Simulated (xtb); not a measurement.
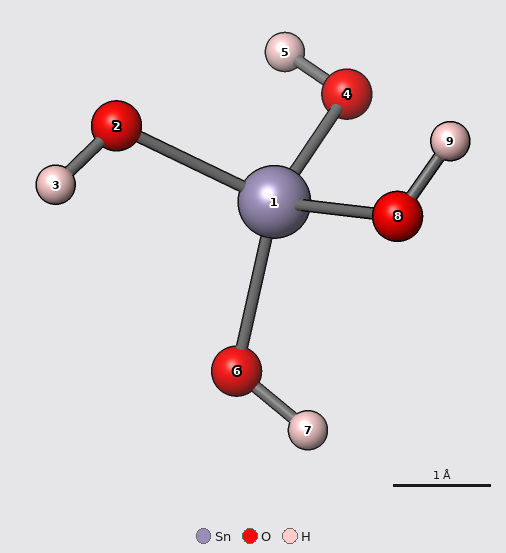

The structure as given in the input (ball-and-stick view, seen at a tilt; atoms are numbered from 1 in the order of the input). Sticks mark near contacts. Bond lengths as drawn: H–O 0.96 Å and O–Sn 1.89 Å.

# SnH$_{4}$O$_{4}$: calculation of the molecule and its ions

The run: calculation of the molecule and its ions of SnH$_{4}$O$_{4}$ (Sn(OH)4). Method and program: GFN1-xTB, ALPB solvent toluene (xtb 6.7.1).

The geometry comes from this level: GFN2-xTB.

**Input (mol.json)**
```
{"schema_name": "qcschema_molecule", "schema_version": 2, "symbols": ["Sn", "O", "H", "O", "H", "O", "H", "O", "H"], "geometry": [-0.00030236, -0.00011338, 0.00338261, -0.04582586, 0.11863701, 3.56810528, -1.5559438, 0.81745773, 4.28306426, 3.42006413, -0.10149719, -1.00488076, 4.55159434, 0.81947973, 0.06748212, -1.78067003, 2.86013828, -1.16803972, -2.46892718, 2.69276524, -2.8352128, -1.59292574, -2.87574742, -1.38248584, -0.52706351, -4.33113889, -1.53139626], "molecular_charge": 0, "molecular_multiplicity": 1}
```

Hardware: 1 thread of Intel Xeon (Emerald Rapids), 192 GiB of memory available, shared host.

Command:
```bash
xtb mol.json --vipea --gfn2 --alpb toluene | tee xtb.out
```

**Log**
```
* xtb version 6.7.1
   ID    Z sym.   atoms
    1   50 Sn     1
    2    8 O      2, 4, 6, 8
    3    1 H      3, 5, 7, 9

           -------------------------------------------------
          |                Calculation Setup                |
           -------------------------------------------------

          program call               : xtb mol.json --vipea --gfn2 --alpb toluene
          coordinate file            : mol.json
          omp threads                :                     1

           -------------------------------------------------
          |                 G F N 1 - x T B                 |
           -------------------------------------------------

      * Hamiltonian:
        H0-scaling (s, p, d)           1.850000    2.250000    2.000000
        zeta-weighting                 0.000000
      * Dispersion:
        s8                             2.400000
        a1                             0.630000
        a2                             5.000000
        s9                             0.000000
      * Repulsion:
        kExp                           1.500000
        rExp                           1.000000
      * Coulomb:
        alpha                          2.000000
        third order                    atomic
        anisotropic                    false
      * Halogen bond correction:
        rad-scale                      1.300000
        damping                        0.440000

      * Solvation model:               ALPB
        Solvent                        toluene
        Parameter file                 internal GFN1-xTB/ALPB
        Dielectric constant                2.3741E+00
        Reference state                gsolv [1 M gas/solution]
        Free energy shift                  3.5550E-03 Eh       2.2308E+00 kcal/mol
        Temperature                        2.9815E+02 K
        Density                            8.6700E-01 kg/L
        Solvent mass                       9.2140E+01 g/mol
        Interaction kernel             P16
        Born radius scaling (c1)           1.4996E+00
        Born radii integrator          GBOBC
        Born offset                        0.0000E+00 a0       0.0000E+00 AA
        H-bond correction              false
        Ion screening                  false
        Surface tension                    1.0000E-05 Eh       1.5569E+01 dyn/cm
        Grid points                               230 per atom

          ...................................................
          :                      SETUP                      :
          :.................................................:
          :  # basis functions                  34          :
          :  # atomic orbitals                  33          :
          :  # shells                           19          :
          :  # electrons                        32          :
          :  # halogen bonds                     0          :
          :  max. iterations                   250          :
          :  Hamiltonian                  GFN1-xTB          :
          :  restarted?                      false          :
          :  GBSA solvation                   true          :
          :  PC potential                    false          :
          :  electronic temp.          300.0000000     K    :
          :  accuracy                    1.0000000          :
          :  -> integral cutoff          0.2500000E+02      :
          :  -> integral neglect         0.1000000E-07      :
          :  -> SCF convergence          0.1000000E-05 Eh   :
          :  -> wf. convergence          0.2000000E-04 e    :
          :  Broyden damping             0.4000000          :
          :  net charge                          0          :
          :  unpaired electrons                  0          :
          ...................................................

 iter      E             dE          RMSdq      gap      omega  full diag
   1    -23.5030004 -0.235030E+02  0.521E+00    5.55       0.0  T
   2    -23.5242121 -0.212118E-01  0.309E+00    5.66       1.0  T
   3    -23.5252361 -0.102395E-02  0.566E-01    5.67       1.0  T
   4    -23.5255798 -0.343724E-03  0.700E-02    5.65       1.0  T
   5    -23.5255926 -0.128384E-04  0.449E-03    5.65       7.4  T
   6    -23.5255927 -0.575651E-07  0.445E-04    5.65      74.9  T
   7    -23.5255927 -0.144610E-09  0.236E-04    5.65     141.4  T
   8    -23.5255927 -0.283435E-10  0.802E-06    5.65    4158.0  T
   9    -23.5255927 -0.287770E-12  0.609E-07    5.65   54754.3  T

   *** convergence criteria satisfied after 9 iterations ***

         #    Occupation            Energy/Eh            Energy/eV
      -------------------------------------------------------------
         1        2.0000           -0.9581622             -26.0729
       ...           ...                  ...                  ...
        10        2.0000           -0.5518084             -15.0155
        11        2.0000           -0.5383523             -14.6493
        12        2.0000           -0.5383009             -14.6479
        13        2.0000           -0.5369528             -14.6112
        14        2.0000           -0.5256884             -14.3047
        15        2.0000           -0.5217171             -14.1966
        16        2.0000           -0.5216940             -14.1960 (HOMO)
        17                         -0.3139165              -8.5421 (LUMO)
        18                         -0.1319572              -3.5907
        19                         -0.1319202              -3.5897
        20                         -0.1311962              -3.5700
        21                         -0.0358537              -0.9756
       ...                                ...                  ...
        33                          0.9401431              25.5826
      -------------------------------------------------------------
                  HL-Gap            0.2077775 Eh            5.6539 eV
             Fermi-level           -0.4178053 Eh          -11.3691 eV

 SCC (total)                   0 d,  0 h,  0 min,  0.007 sec
 SCC setup                      ...        0 min,  0.000 sec (  5.105%)
 Dispersion                     ...        0 min,  0.000 sec (  0.357%)
 classical contributions        ...        0 min,  0.000 sec (  0.123%)
 integral evaluation            ...        0 min,  0.002 sec ( 25.131%)
 iterations                     ...        0 min,  0.002 sec ( 26.715%)
 molecular gradient             ...        0 min,  0.003 sec ( 41.294%)
 printout                       ...        0 min,  0.000 sec (  1.154%)

         :::::::::::::::::::::::::::::::::::::::::::::::::::::
         ::                     SUMMARY                     ::
         :::::::::::::::::::::::::::::::::::::::::::::::::::::
         :: total energy             -23.430461818536 Eh    ::
         :: total w/o Gsasa/hb       -23.428431617041 Eh    ::
         :: gradient norm              0.019109482705 Eh/a0 ::
         :: HOMO-LUMO gap              5.653912688514 eV    ::
         ::.................................................::
         :: SCC energy               -23.525592693412 Eh    ::
         :: -> electrostatic           0.153868485793 Eh    ::
         :: -> Gsolv                  -0.013114659160 Eh    ::
         ::    -> Gelec               -0.011084457665 Eh    ::
         ::    -> Gsasa               -0.005585181589 Eh    ::
         ::    -> Ghb                  0.000000000000 Eh    ::
         ::    -> Gshift               0.003554980094 Eh    ::
         :: repulsion energy           0.097522009805 Eh    ::
         :: dispersion energy         -0.002391134929 Eh    ::
         :: halogen bond corr.         0.000000000000 Eh    ::
         :: add. restraining           0.000000000000 Eh    ::
         :: total charge              -0.000000000000 e     ::
         :::::::::::::::::::::::::::::::::::::::::::::::::::::

           -------------------------------------------------
          |        vertical delta SCC IP calculation        |
           -------------------------------------------------

 iter      E             dE          RMSdq      gap      omega  full diag
   1    -22.9194289 -0.229194E+02  0.164E+00    5.65       0.0  T
   2    -22.9286479 -0.921907E-02  0.787E-01    5.77       1.0  T
   3    -22.8836191  0.450289E-01  0.170E+00    5.73       1.0  T
   4    -22.9087841 -0.251651E-01  0.117E+00    5.78       1.0  T
   5    -22.9155422 -0.675808E-02  0.963E-01    5.78       1.0  T
   6    -22.9257358 -0.101936E-01  0.529E-01    5.80       1.0  T
   7    -22.9217176  0.401826E-02  0.713E-01    5.79       1.0  T
   8    -22.9259852 -0.426766E-02  0.510E-01    5.80       1.0  T
   9    -22.9295746 -0.358940E-02  0.227E-01    5.81       1.0  T
  10    -22.9304209 -0.846288E-03  0.479E-02    5.81       1.0  T
  11    -22.9304554 -0.345078E-04  0.163E-02    5.81       2.0  T
  12    -22.9304598 -0.436165E-05  0.351E-03    5.81       9.5  T
  13    -22.9304600 -0.185599E-06  0.114E-03    5.81      29.3  T
  14    -22.9304600 -0.192322E-07  0.323E-04    5.81     103.2  T
  15    -22.9304600 -0.157423E-08  0.103E-04    5.81     324.3  T
  16    -22.9304600 -0.180233E-09  0.841E-06    5.81    3965.0  T
     SCC iter.                  ...        0 min,  0.003 sec
     gradient                   ...        0 min,  0.003 sec
------------------------------------------------------------------------
empirical IP shift (eV):    4.8455
delta SCC IP (eV):   11.3489
------------------------------------------------------------------------
           -------------------------------------------------
          |        vertical delta SCC EA calculation        |
           -------------------------------------------------

 iter      E             dE          RMSdq      gap      omega  full diag
   1    -23.7329540 -0.237330E+02  0.276E+00    5.75       0.0  T
   2    -23.7649610 -0.320070E-01  0.129E+00    4.87       1.0  T
   3    -23.7705370 -0.557598E-02  0.637E-01    4.36       1.0  T
   4    -23.7706129 -0.759369E-04  0.793E-02    4.30       1.0  T
   5    -23.7706351 -0.221649E-04  0.306E-02    4.30       1.1  T
   6    -23.7706340  0.104095E-05  0.221E-02    4.31       1.5  T
   7    -23.7706360 -0.200050E-05  0.398E-04    4.30      83.8  T
   8    -23.7706360 -0.975376E-09  0.887E-06    4.30    3759.3  T
   9    -23.7706360 -0.309086E-12  0.337E-06    4.30    9890.4  T
     SCC iter.                  ...        0 min,  0.001 sec
     gradient                   ...        0 min,  0.003 sec
------------------------------------------------------------------------
empirical EA shift (eV):    4.8455
delta SCC EA (eV):    1.8225
------------------------------------------------------------------------
           -------------------------------------------------
          |                Property Printout                |
           -------------------------------------------------

    * Orbital Energies and Occupations

         #    Occupation            Energy/Eh            Energy/eV
      -------------------------------------------------------------
         1        2.0000           -0.8098113             -22.0361
       ...           ...                  ...                  ...
         5        2.0000           -0.5939394             -16.1619
         6        2.0000           -0.4767712             -12.9736
         7        2.0000           -0.4767439             -12.9729
         8        2.0000           -0.4729664             -12.8701
         9        2.0000           -0.4372428             -11.8980
        10        2.0000           -0.4119437             -11.2096
        11        2.0000           -0.3979648             -10.8292
        12        2.0000           -0.3979122             -10.8277
        13        2.0000           -0.3955200             -10.7626
        14        2.0000           -0.3842530             -10.4561
        15        2.0000           -0.3803134             -10.3489
        16        2.0000           -0.3802913             -10.3483
        17        1.0000           -0.1767838              -4.8105 (HOMO)
        18                         -0.0187030              -0.5089 (LUMO)
        19                         -0.0186932              -0.5087
        20                         -0.0178683              -0.4862
        21                          0.0775352               2.1098
        22                          0.0976038               2.6559
        23                          0.1181244               3.2143
        24                          0.1185192               3.2251
        25                          0.2580787               7.0227
        26                          0.2935373               7.9876
        27                          0.4955734              13.4852
        28                          0.4962023              13.5024
       ...                                ...                  ...
        33                          1.0755990              29.2685
      -------------------------------------------------------------
                  HL-Gap            0.1580808 Eh            4.3016 eV
             Fermi-level           -0.1881405 Eh           -5.1196 eV

  Mulliken/CM5 charges         n(s)   n(p)   n(d)
     1Sn    0.66099  0.86981   1.812  1.045  0.482
     2O    -0.68077 -0.90944   1.732  4.948  0.000
     3H     0.26564  0.44207   0.734  0.000  0.000
     4O    -0.68099 -0.90973   1.732  4.948  0.000
     5H     0.26572  0.44226   0.734  0.000  0.000
     6O    -0.68087 -0.90946   1.732  4.948  0.000
     7H     0.26562  0.44199   0.734  0.000  0.000
     8O    -0.68113 -0.90998   1.732  4.949  0.000
     9H     0.26580  0.44248   0.734  0.000  0.000

Wiberg/Mayer (AO) data.
largest (>0.10) Wiberg bond orders for each atom

 ---------------------------------------------------------------------------
     #   Z sym  total        # sym  WBO       # sym  WBO       # sym  WBO
 ---------------------------------------------------------------------------
     1  50 Sn   2.959 --     2 O    0.730     4 O    0.730     6 O    0.730
                             8 O    0.730
     2   8 O    1.913 --     3 H    0.918     1 Sn   0.730
     3   1 H    0.979 --     2 O    0.918
     4   8 O    1.913 --     5 H    0.918     1 Sn   0.730
     5   1 H    0.979 --     4 O    0.918
     6   8 O    1.913 --     7 H    0.918     1 Sn   0.730
     7   1 H    0.979 --     6 O    0.918
     8   8 O    1.913 --     9 H    0.918     1 Sn   0.730
     9   1 H    0.979 --     8 O    0.918
 ---------------------------------------------------------------------------

Topologies differ in total number of bonds
Writing topology from bond orders to xtbtopo.mol

 dipole moment from electron density (au)
     X       Y       Z
  -0.0005  -0.0020  -0.0154  total (Debye):    0.039

           -------------------------------------------------
          | TOTAL ENERGY              -23.675505150427 Eh   |
          | GRADIENT NORM               0.185509871862 Eh/α |
          | HOMO-LUMO GAP               4.301598420248 eV   |
           -------------------------------------------------

------------------------------------------------------------------------
------------------------------------------------------------------------
 total:
 *  cpu-time:     0 d,  0 h,  0 min,  0.027 sec
 * ratio c/w:     0.996 speedup
 SCF:
 *  cpu-time:     0 d,  0 h,  0 min,  0.021 sec
 * ratio c/w:     0.995 speedup
```

**Standard error**
```
normal termination of xtb
```

**Key numbers**

| quantity | value |
| --- | --- |
| outcome | converged |
| electrons treated | 32 |
| total energy | −23.430462 hartree |
| dispersion energy | −0.002391 hartree |
| solvation energy | −0.013115 hartree |
| basis functions | 34 |
| peak memory | 0.07 GiB |
